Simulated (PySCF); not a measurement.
**C2H6Cl4Si2: one change and its effect**

System: C2H6Cl4Si2, SMILES C[Si](Cl)(Cl)[Si](C)(Cl)Cl.
Method of the first run: GIAO PBE0/STO-3G NMR shielding, non-relativistic, gas phase (PySCF 2.14.0).

The geometry comes from this level: PBE0-D3(BJ)/def2-SVP. Text and figures count atoms from 1; the logs count them from 0 in places.

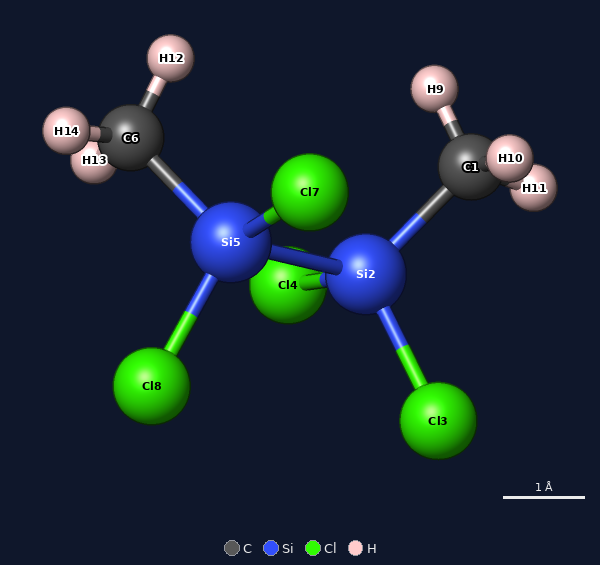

Figure 1. The structure (ball-and-stick view, seen at a tilt; atoms are numbered from 1 in the order of the input). Bond lengths as drawn: Cl–Si 2.06 to 2.08 Å, C–H 1.10 Å, C–Si 1.86 Å and Si–Si 2.33 Å.

The input, the first run:
```
{"job": {"kind": "nmr", "xc": "PBE0", "basis": "STO-3G", "pop": true}, "charge": 0, "multiplicity": 1}
C      0.723631     2.031276     0.946144
Si    -0.130919     1.161139    -0.454873
Cl     0.167178     2.219661    -2.201004
Cl    -2.169148     1.059067    -0.069074
Si     0.582793    -1.036437    -0.784813
C     -0.072311    -2.243614     0.466201
Cl     2.656609    -0.994869    -0.682919
Cl     0.016738    -1.632808    -2.677515
H      0.527562     1.509764     1.895475
H      1.809152     2.041120     0.764041
H      0.365173     3.068187     1.030913
H      0.306381    -1.996313     1.469643
H     -1.172088    -2.200179     0.479233
H      0.242009    -3.267126     0.211868
```

The first line tells a small driver script what to run in PySCF; the rest is the geometry in Å.

Hardware: 1 CPU thread, shared host.

Output (the first run):
```
coarse grid: 15640 points
cycle   1  E = -2471.2957203295  dE = -7.387e-01  |g| = 5.517e-01  |ddm| = 4.436e+00
cycle   2  E = -2471.3140651276  dE = -1.834e-02  |g| = 5.726e-01  |ddm| = 2.339e+00
cycle   3  E = -2471.4486835492  dE = -1.346e-01  |g| = 1.559e-02  |ddm| = 1.135e+00
cycle   4  E = -2471.4487490370  dE = -6.549e-05  |g| = 9.774e-03  |ddm| = 3.907e-02
cycle   5  E = -2471.4487809273  dE = -3.189e-05  |g| = 1.230e-03  |ddm| = 1.736e-02
cycle   6  E = -2471.4487815323  dE = -6.050e-07  |g| = 7.906e-05  |ddm| = 2.602e-03
final grid: 125488 points
cycle   7  E = -2471.3415328204  dE = -3.686e-06  |g| = 3.863e-03  |ddm| = 1.263e-02
cycle   8  E = -2471.3415333378  dE = -5.174e-07  |g| = 3.674e-03  |ddm| = 1.071e-02
cycle   9  E = -2471.3415375784  dE = -4.241e-06  |g| = 2.945e-05  |ddm| = 5.227e-03
cycle  10  E = -2471.3415375788  dE = -4.065e-10  |g| = 1.592e-05  |ddm| = 1.186e-04
converged SCF energy = -2471.3415375788

GIAO shielding tensors (ppm)
atom      isotropic    diamagn.    paramagn.     s11        s22        s33       span
  0 C      231.200     246.248     -15.048    230.065    230.622    232.913      2.848
  1 Si     482.921     869.168    -386.247    434.685    499.188    514.891     80.206
  2 Cl    1138.684    1129.176       9.508   1049.343   1145.136   1221.573    172.230
  3 Cl    1135.235    1130.844       4.391   1054.157   1141.025   1210.522    156.365
  4 Si     482.937     868.922    -385.984    434.658    499.483    514.670     80.011
  5 C      231.184     246.400     -15.215    229.877    230.662    233.014      3.136
  6 Cl    1135.139    1130.035       5.104   1054.012   1140.664   1210.741    156.729
  7 Cl    1138.641    1129.231       9.410   1049.370   1145.556   1220.996    171.627
  8 H       31.825      30.982       0.843     26.180     29.149     40.147     13.967
  9 H       31.544      29.721       1.823     25.353     29.788     39.489     14.136
 10 H       31.374      28.414       2.959     25.167     28.282     40.671     15.504
 11 H       31.818      30.885       0.934     26.186     29.091     40.178     13.993
 12 H       31.546      30.435       1.111     25.262     29.894     39.481     14.219
 13 H       31.370      28.303       3.067     25.156     28.302     40.652     15.496
```

For the second run the input was changed thus:
```diff
-"basis": "STO-3G"
+"basis": "6-311+G(2d,p)"
```

How does the second run compare with the first run?

The total energy of the second run is 17363.2 kcal/mol lower, which measures the change of settings and not a stability. The HOMO goes from −6.51 to −8.05 eV. The LUMO goes from 1.93 to −0.84 eV. The dipole moment goes from 4.33 to 2.93 D. Of all shieldings, the largest change is that of Cl7, by −273.8 ppm. Diffuse functions give room to the loosely bound empty orbitals, which lowers the LUMO. The SCF takes 13 iterations against 10. The basis functions go from 70 to 300.

Output (the second run):
```
coarse grid: 15640 points
cycle   1  E = -2498.8876823530  dE =  5.762e-01  |g| = 6.100e-01  |ddm| = 3.601e+00
cycle   2  E = -2498.8390930172  dE =  4.859e-02  |g| = 7.334e-01  |ddm| = 1.499e+00
cycle   3  E = -2498.9713072484  dE = -1.322e-01  |g| = 1.018e-01  |ddm| = 1.003e+00
cycle   4  E = -2498.9736683210  dE = -2.361e-03  |g| = 4.567e-02  |ddm| = 2.437e-01
cycle   5  E = -2498.9742363565  dE = -5.680e-04  |g| = 8.688e-03  |ddm| = 6.731e-02
cycle   6  E = -2498.9742552117  dE = -1.886e-05  |g| = 1.922e-03  |ddm| = 1.399e-02
cycle   7  E = -2498.9742560381  dE = -8.264e-07  |g| = 4.529e-04  |ddm| = 4.145e-03
final grid: 125488 points
cycle   8  E = -2499.0116056476  dE = -4.991e-05  |g| = 6.714e-03  |ddm| = 4.028e-02
cycle   9  E = -2499.0116025634  dE =  3.084e-06  |g| = 7.601e-03  |ddm| = 1.171e-02
cycle  10  E = -2499.0116165544  dE = -1.399e-05  |g| = 5.763e-04  |ddm| = 6.363e-03
cycle  11  E = -2499.0116166357  dE = -8.132e-08  |g| = 1.276e-04  |ddm| = 1.251e-03
cycle  12  E = -2499.0116166397  dE = -3.990e-09  |g| = 3.684e-05  |ddm| = 3.252e-04
cycle  13  E = -2499.0116166400  dE = -3.083e-10  |g| = 7.605e-06  |ddm| = 7.639e-05
converged SCF energy = -2499.0116166400

GIAO shielding tensors (ppm)
atom      isotropic    diamagn.    paramagn.     s11        s22        s33       span
  0 C      178.776     251.739     -72.963    168.024    177.906    190.397     22.373
  1 Si     311.456     879.966    -568.509    282.538    310.209    341.622     59.084
  2 Cl     866.279    1147.889    -281.609    740.677    880.607    977.555    236.878
  3 Cl     861.717    1149.639    -287.922    725.710    880.880    978.561    252.851
  4 Si     311.503     879.601    -568.098    282.734    310.001    341.775     59.041
  5 C      178.849     252.342     -73.493    167.940    177.965    190.643     22.703
  6 Cl     861.318    1148.606    -287.289    724.434    881.089    978.430    253.996
  7 Cl     866.320    1148.000    -281.679    741.798    879.933    977.230    235.431
  8 H       30.973      31.509      -0.536     27.328     28.733     36.857      9.529
  9 H       30.561      30.730      -0.169     26.309     29.386     35.989      9.680
 10 H       30.506      29.753       0.752     26.708     28.219     36.589      9.881
 11 H       30.976      31.543      -0.568     27.352     28.686     36.889      9.537
 12 H       30.549      31.252      -0.703     26.198     29.464     35.984      9.786
 13 H       30.505      29.783       0.722     26.684     28.254     36.577      9.893
```

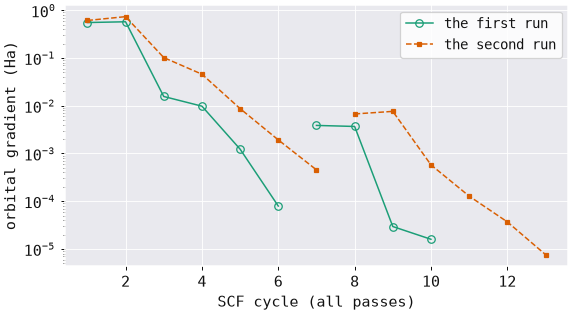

Figure 2. Convergence of the two runs: orbital gradient against the SCF cycle. A break in a curve parts two SCF passes (coarse and final grid). The first run takes 10 cycles in all, and the second run takes 13.

The two runs side by side:

| quantity | the first run | the second run |
| --- | --- | --- |
| outcome | converged | converged |
| total energy (hartree) | −2471.341538 | −2499.011617 |
| HOMO (eV) | −6.51 | −8.05 |
| LUMO (eV) | 1.93 | −0.84 |
| dipole moment (D) | 4.33 | 2.93 |
| shielding of C1 (ppm) | 231.2 | 178.8 |
| shielding of Si2 (ppm) | 482.9 | 311.5 |
| shielding of Cl3 (ppm) | 1138.7 | 866.3 |
| shielding of Cl4 (ppm) | 1135.2 | 861.7 |
| shielding of Si5 (ppm) | 482.9 | 311.5 |
| shielding of Cl7 (ppm) | 1135.1 | 861.3 |
| shielding of Cl8 (ppm) | 1138.6 | 866.3 |
| SCF iterations | 10 | 13 |
| basis functions | 70 | 300 |
| wall time (shared host) | 8.1 s | 72 s |
